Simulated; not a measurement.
```yaml
atoms:
  - { symbol: Si, position_ang: [0.0328, 0.6879, -0.8353] }
  - { symbol: Cl, position_ang: [-2.1095, -1.4549, 1.9925] }
  - { symbol: Cl, position_ang: [1.0015, 1.5159, -2.4226] }
  - { symbol: Cl, position_ang: [-1.0691, 2.1295, 0.0839] }
  - { symbol: Cl, position_ang: [-1.2745, -0.7127, -1.5796] }
  - { symbol: H, position_ang: [-2.1490, -1.3015, 0.7175] }
  - { symbol: C, position_ang: [1.2130, -0.0982, 0.3334] }
  - { symbol: H, position_ang: [0.6675, -0.5391, 1.1705] }
  - { symbol: H, position_ang: [1.7799, -0.8793, -0.1768] }
  - { symbol: H, position_ang: [1.9076, 0.6523, 0.7165] }
```

The product side of a reaction path; geometry: PBE0-D4/def2-TZVP.

These are results of RKS PBE0-D4/def2-TZVPP, not measurements.

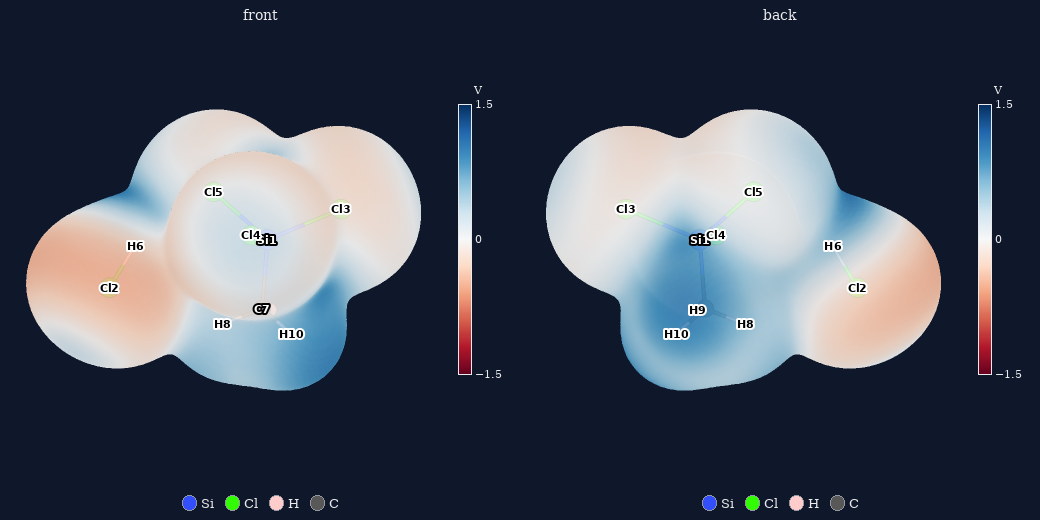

CH3Cl3Si···HCl. The molecular electrostatic potential painted on the density surface at 0.001 e/bohr³, seen from the front and from behind; red is negative and blue positive.

> Which sites attract a positive test charge, and which a negative one?

A positive charge is drawn to the negative regions and a negative charge to the positive ones. The most negative region (about −0.5 V) lies over Cl2, the most positive (about +1.0 V) over H6, H9 and H10. Cl2 shows a σ-hole: about +0.3 V at the tip opposite its bond, against about −0.3 V on its flanks.

The PBE0-D4/def2-TZVPP run behind this (10 atoms in its input) took 9.6 s (wall time) on 8 threads of AMD EPYC. Launch command: `dft run in.yaml --threads 8 --pin off --events-out ev --progress --plain --max-ram 19148MiB`. The host was shared, and the program was a development build.
